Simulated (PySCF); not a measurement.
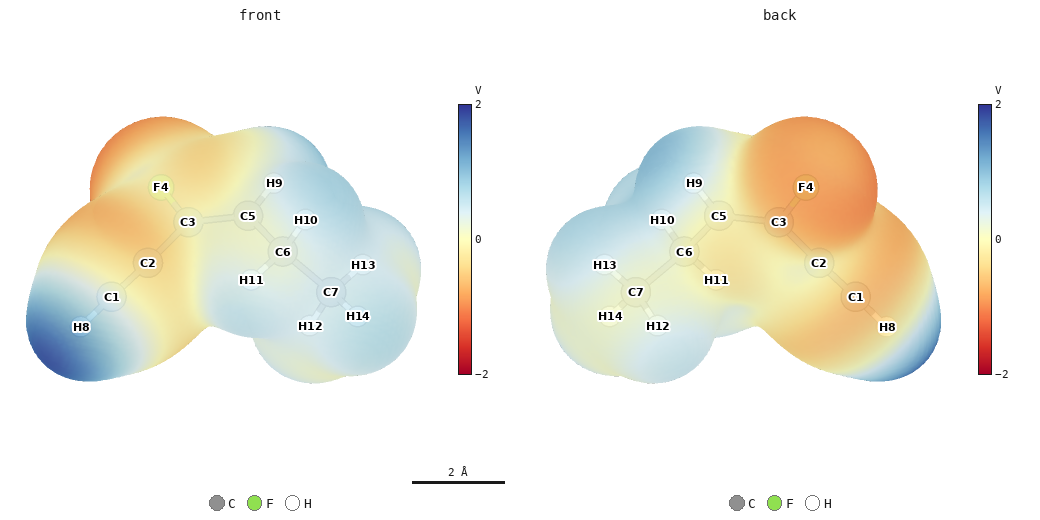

C6H7F (SMILES C#C/C(F)=C\CC). The electrostatic potential painted on the density surface at 0.002 e/bohr³, seen from the front and from behind; the colour scale runs from red (negative) to blue (positive).

Geometry: GFN2-xTB.

Computed with PySCF 2.14.0, PBE0/pcSseg-1, SCF density, gas phase, non-relativistic.

```xyz
14

C     2.7394   -1.0262    0.6509
C     2.0065   -0.1023    0.4248
C     1.1878    1.0283    0.2033
F     1.7153    2.1930    0.6659
C    -0.0002    1.0381   -0.3946
C    -0.6781   -0.1769   -0.9316
C    -1.9802   -0.4552   -0.1793
H     3.3625   -1.8500    0.8345
H    -0.5252    1.9783   -0.4837
H    -0.9076   -0.0143   -1.9885
H    -0.0130   -1.0384   -0.8514
H    -1.7749   -0.6607    0.8685
H    -2.6467    0.4021   -0.2377
H    -2.4861   -1.3164   -0.6083
```

### Describe the electrostatic potential map.

The most negative region (about −1.0 V) lies over F4, the most positive (about +1.7 V) over H8.

Time and hardware: the PBE0/pcSseg-1 NMR shielding run behind this (14 atoms in its input) took 34 s (wall time) on one thread of Arm Neoverse N1, with a peak memory of 0.68 GiB. The host was shared, so the time is rough.
